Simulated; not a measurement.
**Single-point calculation, with input and output: TiO₂**

TiO₂ (6 atoms in the cell), computed with DFT, PBEsol, plane waves, PAW, no spin polarisation.

The structure was built on a prototype by a generator. The geometry comes from this level: r2SCAN. It belongs to a series of runs on one base structure; here: kpoints.mp_grid.grid = [4, 4, 4]. Figures and captions count atoms from 1; the log counts them from 0 in places.

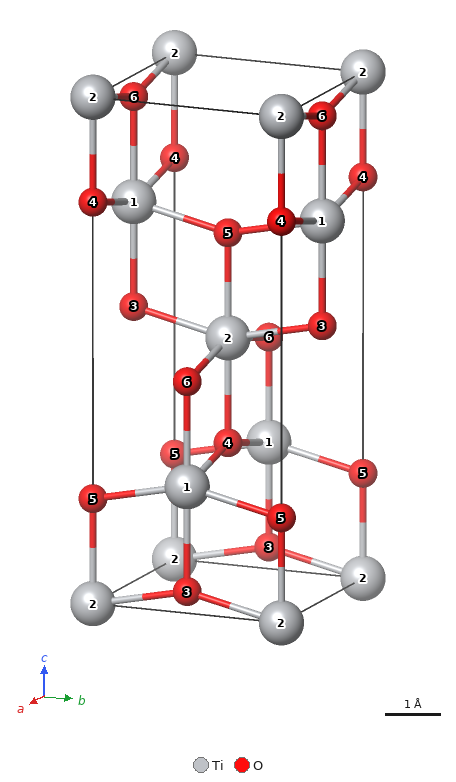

**Figure 1.** The structure (ball-and-stick view of the cell 2 times as large as that of the calculation, set on its symmetry axes, seen slightly off an axis; atoms are numbered from 1 in the order of the input). An atom can appear more than once, as a periodic image. Near neighbours in the periodic cell (some may lie outside the picture): Ti has 6 O at 1.93 to 1.99 Å; O has 3 Ti at 1.93 to 1.99 Å.

Key numbers:

- outcome: converged
- space group (tolerance 0.01 Å): I4₁/amd (141)
- electrons treated: 48
- free energy: −7199.7248 eV
- Fermi energy: 7.109 eV
- gap on the k-point mesh: 2.15 eV
- pressure: −1.53 GPa
- largest force (length of the vector): 0.016 eV/Å
- hardware: 4 threads of Arm Neoverse V2, 112 GiB of memory available, shared host
- wall time: 0.57 s (CPU time 1.7 s)
- peak memory: 0.35 GiB

Remarks:

Settings chosen away from the usual ones: kpoints.mp_grid.grid = [4, 4, 4].

Input file:
```yaml
crystal:
  lattice:
    - [-1.888898814, 1.888898814, 4.7917154373]
    - [1.888898814, -1.888898814, 4.7917154373]
    - [1.888898814, 1.888898814, -4.7917154373]
  atoms:
    - { symbol: Ti, position: [0.75, 0.25, 0.5] }
    - { symbol: Ti, position: [0.0, 0.0, 0.0] }
    - { symbol: O, position: [0.5427139635, 0.0427139635, 0.5] }
    - { symbol: O, position: [0.7927139635, 0.7927139635, 0.0] }
    - { symbol: O, position: [0.2072860365, 0.2072860365, 0.0] }
    - { symbol: O, position: [0.9572860365, 0.4572860365, 0.5] }
kpoints:
  mp_grid: { grid: [4, 4, 4] }
hamiltonian:
  xc: pbesol
scf:
  occupations: { method: fixed }
  n_extra_bands: 5
output:
  forces: true
  stress: true
  eigenvalues: true
```

Command:
```bash
dft run input.yaml --threads 4 --pin off --max-ram 4608MiB --backend cpu --events-out ev --progress --plain --runs-dir out
```

The program's output:
```
basis.fft_grid_basis auto: the FFT boxes are laid along the combinations [[1, 0, 1], [0, 1, 1], [0, 0, 1]] of the cell's own vectors, 3.778, 3.778 and 5.486 Å long. The dense box has 27×27×40 points. Along the cell's own vectors, as sized, it would have 40×40×40, 2.19 times as many. Of the 16 symmetry operations that the crystal satisfies within crystal.symmetry.tolerance (time reversal apart; of a slab, those that keep its plane) the dense box along the cell's own vectors carries 16, and the one as laid loses 14 of those. basis.fft_grid_basis: typed keeps the cell's own vectors: state it where this run's energies or levels are differenced outside the engine with another run's, or held beside a run that keeps those vectors.
scf.n_extra_bands = 5 over 24 filled bands (N_el = 48.0): the run solves 29 bands
Engine: dft, aarch64-unknown-linux-gnu
Pseudopotentials: kind: paw
Pseudopotential: Ti, paw, valence charge 12, recommended cutoff 420 eV (normal), Ti.paw
Pseudopotential: O, paw, valence charge 6, recommended cutoff 420 eV (normal), O.paw
Functional definition: PBEsol
  exchange = pbesol_x
  correlation = pbesol_c
Crystal: 6 atoms, lattice volume = 68.386 Å³
Basis set: ecut = 420 eV, 1317 PW (Γ), FFT grids on a1+a3, a2+a3, a3, exchange–correlation on 54×54×80 points (8 copies of the dense FFT grid, shifted against one another)
Bands: 29, of which v1, the nominal top of the filled ones, is band 24 counted from 1 (23 counted from 0)
Symmetry: 16 space group operations
Space group: I41/amd (ITA 141), of the structure as read, at distance tolerance 4.1e-5 Å
k-points: 13 of 64
Non-local potential: Ti, projectors of the file, l = 0: 3, l = 1: 2, l = 2: 3, l = 3: 1
Non-local potential: O, projectors of the file, l = 0: 2, l = 1: 2, l = 2: 1
PAW form: soft (Blöchl's): semilocal exchange-correlation on the pseudo side does not see the compensation charge
PAW frozen core: Ti, regenerated for the run's functional, and the local potential with it (the file was generated under x = pbe(κ = 0.804, μ = 0.2195149727645171), c = pbe(β = 0.06672455060314922))
PAW frozen core: O, regenerated for the run's functional, and the local potential with it (the file was generated under x = pbe(κ = 0.804, μ = 0.2195149727645171), c = pbe(β = 0.06672455060314922))
PAW one-centre angular grid: Ti, 590 points (default); XC on 64 Gauss nodes
PAW one-centre angular grid: O, 110 points (default); XC on 64 Gauss nodes
Initial density: superposition of atomic densities (neutral atoms: chi_scale 0, normalization atom), corrected by the library's trained network
Initial wavefunctions: pseudopotential atomic-orbital guess
Functional: x = pbesol(κ = 0.804, μ = 0.12345679012345678), c = pbesol(β = 0.046)
SCF iter   1: F=—  HF=-7199.755771 eV  |F-HF|=—  |Δ(HF+E_count)|=         —  Δρ=1.60e-2  dr2=1.34e-1  ethr=1.77e-3  ⟨swp⟩=3.6  Hψ=1413  notcnv=0  defer=19
preconditioner: auto → none  [insulator: Δε(μ)=2.003 eV  Ē_g=9.399 eV  n_scr=14 (ndim 8)  ℏωp=25.4 eV  f_vac=0.103  ε∞_Penn≈8.3]
SCF iter   2: F=—  HF=-7199.760524 eV  |F-HF|=—  |Δ(HF+E_count)|=   4.75e-3  Δρ=1.66e-2  dr2=1.86e-1  ethr=2.80e-4  ⟨swp⟩=2.0  Hψ=721  notcnv=0  defer=33
SCF iter   3: F=—  HF=-7199.724807 eV  |F-HF|=—  |Δ(HF+E_count)|=   3.57e-2  Δρ=2.27e-3  dr2=1.96e-3  ethr=2.80e-4  ⟨swp⟩=2.0  Hψ=556  notcnv=0  defer=32
SCF iter   4: F=—  HF=-7199.724756 eV  |F-HF|=—  |Δ(HF+E_count)|=   5.16e-5  Δρ=7.01e-4  dr2=9.55e-5  ethr=4.07e-6  ⟨swp⟩=2.0  Hψ=631  notcnv=0  defer=39
SCF iter   5: F=—  HF=-7199.724780 eV  |F-HF|=—  |Δ(HF+E_count)|=   2.41e-5  Δρ=1.10e-4  dr2=8.40e-6  ethr=1.99e-7  ⟨swp⟩=2.3  Hψ=604  notcnv=0  defer=14
SCF iter   6: F=-7199.724778 eV  HF=-7199.724778 eV  |F-HF|=3.32e-8  |Δ(HF+E_count)|=   1.39e-6  Δρ=1.31e-5  dr2=3.88e-8  ethr=2.08e-10  ⟨swp⟩=8.8  Hψ=2071  notcnv=0
SCF 1 converged in 6 iterations: F = -7199.724778 eV  dr2 = 3.88e-8
  greatest PAW one-centre occupation: 0.999 electrons in one spin orbital (limit 2), on the Ti atom at site 1 (counted from 0), in its partial waves of l = 0
SCF converged after 6 iterations
Free energy (F): -7199.724778 eV
Harris-Foulkes:  -7199.724778 eV  (|F-HF|=3.32e-8)
Internal energy: -7199.724778 eV  (E = F + TS)
E sigma→0 (E₀):  -7199.724778 eV
Fermi energy:    7.109264 eV
--- Per-component energies (eV) ---
  E_band       = -460.202096
  E_kinetic    = 1244.043162
  E_local      = -3573.815804  (includes V_loc(G=0)·N_el)
  E_nonlocal   = 200.253703
  E_hartree    = 1381.894039
  E_xc         = -486.703582
  E_vxc        = -619.484130  (∫ρ·V_xc dr)
  E_paw        = -2648.841280  (= ΣΔE_a)
  E_vpaw       = -474.993443  (= ΣTr[D̂ρ^β])
  E_aug_tail   = 0.010000  (compensation charges beyond the density's cutoff)
  E_ewald      = -3316.984936
  E_core_change = 0.419920  (= ΣΔE_core)
  E_smearing   = -0.000000  (= −TS)
  E_closure    = -0.000000  (closes the sum)
  Σ components = -7199.724778   (vs F -7199.724778, Δ=0.00e0)
--- Forces (eV/Å), atoms counted from 1 ---
  atom   1  Ti     0.00000000     0.00000000     0.00000000
  atom   2  Ti     0.00000000    -0.00000000     0.00000000
  atom   3  O     -0.00000000     0.00000000     0.01600775
  atom   4  O     -0.00000000    -0.00000000     0.01600775
  atom   5  O      0.00000000    -0.00000000    -0.01600775
  atom   6  O     -0.00000000    -0.00000000    -0.01600775
  max |Σ_I F_I| component: 3.47e-18 eV/Å
--- Stress (GPa, compression-positive) ---
       -1.550771       0.000000      -0.000000
        0.000000      -1.550771      -0.000000
       -0.000000       0.000000      -1.487433
  P = ⅓ Tr σ = -1.5297 GPa (-15.297 kbar)
--- Band table (eV; the first three rows and the last of 13) ---
  k-point 0: bands = ["-48.9120", "-48.8513", "-25.5065", "-25.2673", "-25.2673", "-25.1958", "-25.1958", "-25.1044", "-10.4185", "-9.3696", "-9.2418", "-8.8838", "3.1767", "3.2976", "3.2976", "3.6834", "5.0729", "5.0729", "5.1399", "6.3797", "6.3829", "6.3829", "6.6989", "6.6989", "9.2581", "9.9956", "11.1947", "11.1947", "11.2130"]
  k-point 1: bands = ["-48.9009", "-48.8580", "-25.5004", "-25.3566", "-25.2991", "-25.2512", "-25.1905", "-25.1009", "-9.8685", "-9.0698", "-9.0100", "-8.7393", "2.5394", "2.8145", "3.0415", "3.8814", "4.2784", "4.6380", "4.7473", "5.1663", "5.3581", "6.1745", "6.5681", "6.9286", "10.1114", "10.2912", "10.6833", "10.8908", "10.9363"]
  k-point 2: bands = ["-48.8773", "-48.8773", "-25.4666", "-25.4666", "-25.3174", "-25.3174", "-25.1445", "-25.1445", "-9.0170", "-9.0170", "-8.6758", "-8.6758", "2.6828", "2.6828", "2.9349", "2.9349", "3.3469", "3.3469", "4.5022", "4.5022", "5.0874", "5.0874", "7.1093", "7.1093", "10.4793", "10.4793", "10.9717", "10.9717", "12.0846"]
  k-point 12: bands = ["-48.8817", "-48.8817", "-25.3090", "-25.3090", "-25.2909", "-25.2909", "-25.1718", "-25.1718", "-9.8275", "-9.8275", "-9.1544", "-9.1544", "3.3825", "3.3825", "3.4343", "3.4343", "5.0897", "5.0897", "5.7968", "5.7968", "5.8991", "5.8991", "7.0516", "7.0516", "9.6137", "9.6137", "10.9460", "10.9460", "11.4724"]
```
